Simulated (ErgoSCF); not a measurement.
# SiH2 (SMILES [SiH2]): levels of theory compared

We compute a comparison of 5 runs (HF/STO-3G, HF/3-21G, HF/def2-SVP, B3LYP/6-31G*, PBE0/def2-SVP) of SiH2. 

The calculation is run with ErgoSCF 3.8.

7 further runs of the same task are left out: 4 that didn't finish, 3 set aside as unsound or not needed.

## Step 1: The molecule

The species is SiH2 (3 atoms), meant as a singlet with charge 0. As SMILES, `[SiH2]`. The shape is that of a PBE0-D4/def2-TZVP optimisation.

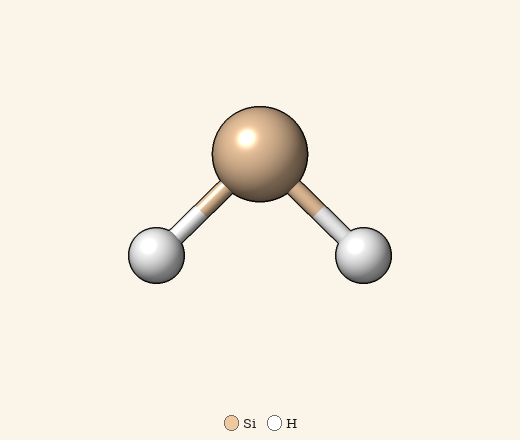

Viewed from a chosen angle; silicon light orange, hydrogen white.

## Step 2: A single-point energy at HF/STO-3G (run 1)

File input.ego:

```
# HF on H2Si
set_nthreads(1)
molecule_inline
Si -0.92823347 0.88552566 -0.40364550
H  1.58793686 1.09339554 0.98738190
H  -0.65970339 -1.97892120 -0.58373640
EOF
scf.max_number_of_iterations = 120
tmpdir = "."
scf.output_mulliken_pop = 1
scf.use_diagonalization = 1
basis = "STO-3G"
run "HF"
```

The basis set STO-3G is read from a file made from the Basis Set Exchange's data (not shown).

Run with:

```sh
$ ergo input.ego
```

Output:

```text
[...]
INSC SCF_general constructor, number of basis functions: 11
[...]
INSC Energy   1 =       -248.33565684040
[...]
INDE E_LUMO =          0.21979848311
[...]
INSC Energy   8 =       -286.66289925578  ( diff     -0.000000000094303 )
[...]
RESC CONVERGED after   8 iterations.
RESC FINAL ENERGY:       -286.66289925578
[...]
INSC SCF: dipole_moment_x [atomic units] =      -0.05500345
INSC SCF: dipole_moment_y [atomic units] =       0.05249448
INSC SCF: dipole_moment_z [atomic units] =      -0.02391597
[...]
```

It took 0.54 s on 1 thread of AMD EPYC 7B13 (Zen 3), shared host; peak memory 0.26 GiB.

## Step 3: A single-point energy at HF/3-21G (run 2)

File mol.xyz:

```xyz
3

Si    -0.491200     0.468600    -0.213600
H      0.840300     0.578600     0.522500
H     -0.349100    -1.047200    -0.308900
```

File run.inp:

```
set_nthreads("env")
molecule "mol.xyz"
scf.max_number_of_iterations = 120
charge = 0
basis = "3-21G"
scf.output_mulliken_pop = 1
scf.use_diagonalization = 1
tmpdir = "."
run "HF"
```

The basis set 3-21G is read from a file made from the Basis Set Exchange's data (not shown).

Run with:

```sh
$ ergo < run.inp
```

Output:

```text
[...]
INSC SCF_general constructor, number of basis functions: 17
[...]
INSC Energy   1 =       -186.14696421854
[...]
INDE E_LUMO =          0.00447576815
[...]
INSC Energy  10 =       -288.48407002261  ( diff     -0.000000000004434 )
[...]
RESC CONVERGED after  10 iterations.
RESC FINAL ENERGY:       -288.48407002261
[...]
INSC SCF: dipole_moment_x [atomic units] =       0.15100542
INSC SCF: dipole_moment_y [atomic units] =      -0.14402356
INSC SCF: dipole_moment_z [atomic units] =       0.06566911
[...]
```

It took 0.58 s on 1 thread of AMD EPYC 7B13 (Zen 3), shared host; peak memory 0.26 GiB.

## Step 4: A single-point energy at HF/def2-SVP (run 3)

File job.ego:

```
# HF on H2Si
set_nthreads("env")
scf.output_mulliken_pop = 1
scf.use_diagonalization = 1
basis = "def2-SVP"
tmpdir = "."
scf.max_number_of_iterations = 120
molecule_inline
Si    -0.92823347     0.88552566    -0.40364550
H      1.58793686     1.09339554     0.98738190
H     -0.65970339    -1.97892120    -0.58373640
EOF
run "HF"
```

The basis set def2-SVP is read from a file made from the Basis Set Exchange's data (not shown).

Run with:

```sh
$ ergo job.ego
```

Output:

```text
[...]
INSC SCF_general constructor, number of basis functions: 28
[...]
INSC Energy   1 =       -128.30837212111
[...]
INDE E_LUMO =          0.01212046512
[...]
INSC Energy  11 =       -289.92508448596  ( diff     -0.000000000008754 )
[...]
RESC CONVERGED after  11 iterations.
RESC FINAL ENERGY:       -289.92508448596
[...]
INSC SCF: dipole_moment_x [atomic units] =       0.08545724
INSC SCF: dipole_moment_y [atomic units] =      -0.08149335
INSC SCF: dipole_moment_z [atomic units] =       0.03716502
[...]
```

Run time: 1.1 s. Hardware: 1 thread of AMD EPYC 7B13 (Zen 3), shared host; peak memory 0.26 GiB.

Run 4 isn't shown in full; the table further down has it.

## Step 5: The energy at PBE0/def2-SVP (run 5)

File input.xyz:

```xyz
3

Si    -0.491200     0.468600    -0.213600
H      0.840300     0.578600     0.522500
H     -0.349100    -1.047200    -0.308900
```

File input.ego:

```
set_nthreads(1)
molecule "input.xyz"
scf.output_mulliken_pop = 1
XC.radint = 1e-11
scf.use_diagonalization = 1
XC.angint = 41
scf.max_number_of_iterations = 120
XC.sparse_mode = 0
basis = "def2-SVP"
tmpdir = "."
run "PBE0"
```

The basis set def2-SVP is read from a file made from the Basis Set Exchange's data (not shown).

Run with:

```sh
$ ergo < input.ego
```

Output:

```text
[...]
INDF Weighted mixed functional:
[...]
INSC Energy   1 =       -131.74789497683
[...]
INDE E_LUMO =         -0.11286491356
[...]
INSC Energy  11 =       -290.38520715311  ( diff     -0.000000000000568 )
[...]
RESC CONVERGED after  11 iterations.
RESC FINAL ENERGY:       -290.38520715311
[...]
INSC SCF: dipole_moment_x [atomic units] =       0.10522808
INSC SCF: dipole_moment_y [atomic units] =      -0.10035878
INSC SCF: dipole_moment_z [atomic units] =       0.04576233
[...]
```

It took 1.9 s on 1 thread of AMD EPYC 7B13 (Zen 3), shared host; peak memory 0.26 GiB.

## Step 6: All runs side by side

```
run                               level  integration grid  radint  energy (Eh)  dipole moment (D)  wall time
  1                           HF/STO-3G                 –       –  -286.662899               0.20     0.54 s
  2                            HF/3-21G                 –       –  -288.484070               0.56     0.58 s
  3                         HF/def2-SVP                 –       –  -289.925084               0.31      1.1 s
  4  B3LYP/6-31G* (spherical functions)             Turbo   1e-11  -290.611347               0.45      1.7 s
  5                       PBE0/def2-SVP             Turbo   1e-11  -290.385207               0.39      1.9 s
```

## Step 7: Outcome

```
            quantity          value
 run 5: total energy  -290.38521 Eh
run 5: dipole moment         0.39 D
```

In words: The dipole moment (its size) runs from 0.20 D (HF/STO-3G) to 0.56 D (HF/3-21G). The two dipoles point in opposite directions. Totals of different functionals can't be ranked against each other. In run 1 the basis is minimal, so the values are rough. All runs together took 5.8 s, the longest 1.9 s.
